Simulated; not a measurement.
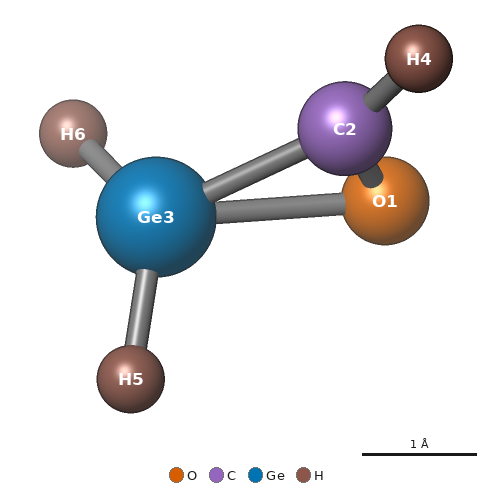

Orthographic view. Depth is shown by fading: the farther an atom, the more it takes the colour of the background. The species has charge +1 and is a spin singlet. Computed geometry: PBE0-D4/def2-TZVP optimisation. No frequency run is at hand to confirm it as a minimum.

Write a Z-matrix (Å, degrees) in the order of the atom numbers, with these reference atoms: 2 to 1; 3 to 2, 1; 4 to 2, 1, 3; 5 to 3, 2, 4; 6 to 3, 5, 1.

```
O  
C    1   1.225
Ge   2   1.908   1    79.3
H    2   1.097   1   125.9   3   180.0
H    3   1.516   2   115.2   4   -97.7
H    3   1.516   5   127.4   1   125.5
```

Run time: the PBE0-D4/def2-TZVP relaxation behind this (6 atoms in its input) took 35 s (wall time) on 2 threads of AMD EPYC 9R14. The host was shared, and the program was a development build.
